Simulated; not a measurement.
**C2P2: density, localisation and related maps**

```xyz
4

C    -0.6442    0.0505   -0.8392
C    -1.1338   -1.1535   -0.2880
P    -0.0950    1.4360   -1.4313
P    -1.2844   -0.0732    0.9680
```

Geometry: PBE0-D3(BJ)/def2-SVP.

Computed with isolated molecule in a Gaussian basis; Kohn-Sham density functional theory, functional PBE0.

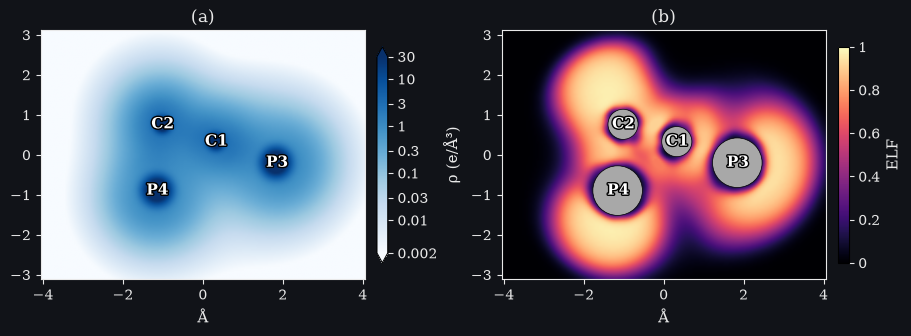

Figure 1. (a) total electron density; (b) ELF on the molecular plane. Grey discs cover the atomic cores in the ELF map.

Read the bonding off the picture.

- The section cuts through C and P sites.
- C–C (1.41 Å): ρ at the midpoint is about 1.9 e/Å³; the ELF peaks at about 0.90 between the atoms: a covalent bond.
- C–P (1.60 Å): ρ at the midpoint is about 1.5 e/Å³; the ELF peaks at about 0.90 between the atoms, as expected for localised, covalent bonding.
- C–P (1.66 Å): the density is about 1.4 e/Å³ at the midpoint; the ELF peaks at about 0.85 between the atoms; a covalent bond.
- The ELF also peaks beside P4, P3 and C2, away from the bonds: lone-pair regions.

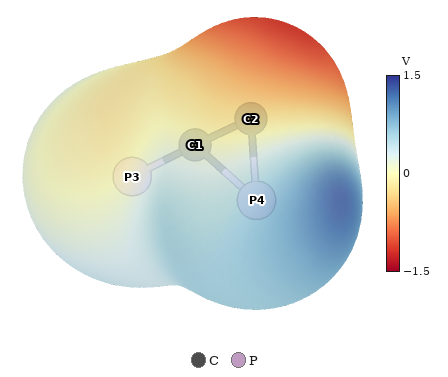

Figure 2. The electrostatic potential painted on the density surface at 0.001 e/bohr³, seen at a tilt; red is negative and blue positive.

Where is the surface potential most negative and most positive?

The most negative region (about −1.1 V) lies over C2, the most positive (about +1.3 V) over P4.

How polar is the molecule by this calculation?

Its dipole moment is 2.00 D.

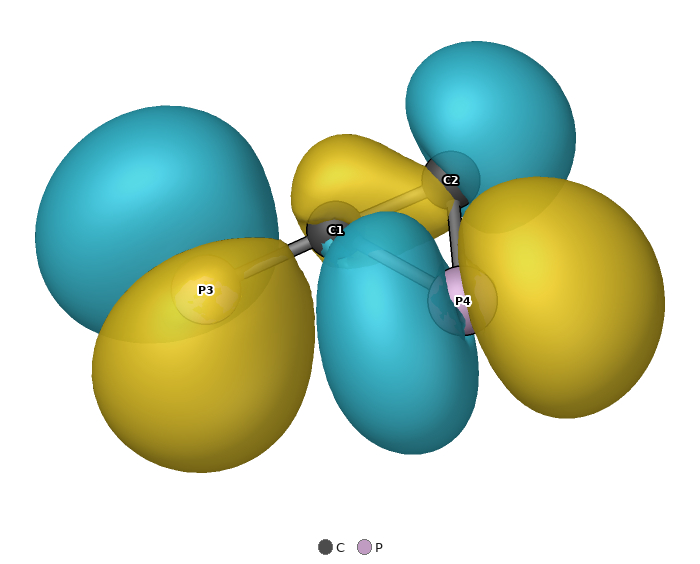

Figure 3. The LUMO at ±0.06 Å⁻³ᐟ² (yellow and cyan are the two phases), seen at a tilt.

What is the character of this orbital?

It lies mainly on P3 (about 45 %), P4 (about 40 %), C2 (about 10 %) and C1 (about 5 %); it is symmetric in the molecular plane (an in-plane orbital: σ, lone-pair or in-plane π type). Its energy is −3.47 eV.

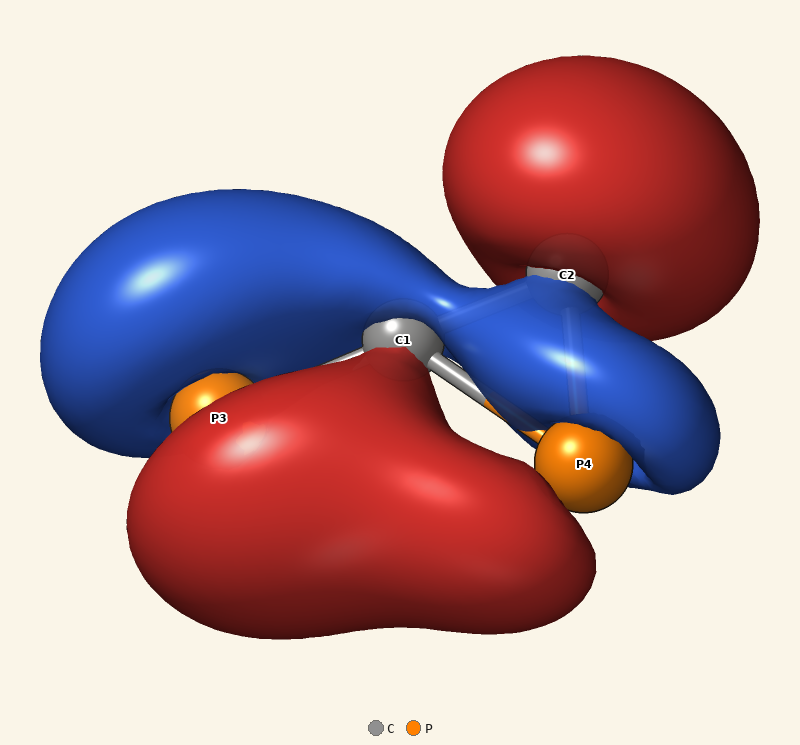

Figure 4. The HOMO−1 at ±0.08 Å⁻³ᐟ² (red and blue are the two phases), seen at a tilt.

What is the character of this orbital?

It lies mainly on C2 (about 45 %), P3 (about 30 %), P4 (about 15 %) and C1 (about 10 %); it is symmetric in the molecular plane (an in-plane orbital: σ, lone-pair or in-plane π type). Its energy is −7.15 eV.

Run time: the run behind this (4 atoms in its input) needed 5.4 s on one thread of Arm Neoverse V1. Command: `dft run input.yaml --threads 1 --pin off --max-ram 2610MiB --events-out events.jsonl --progress --plain --runs-dir runs`. The host was shared with other jobs. The program was a development build.
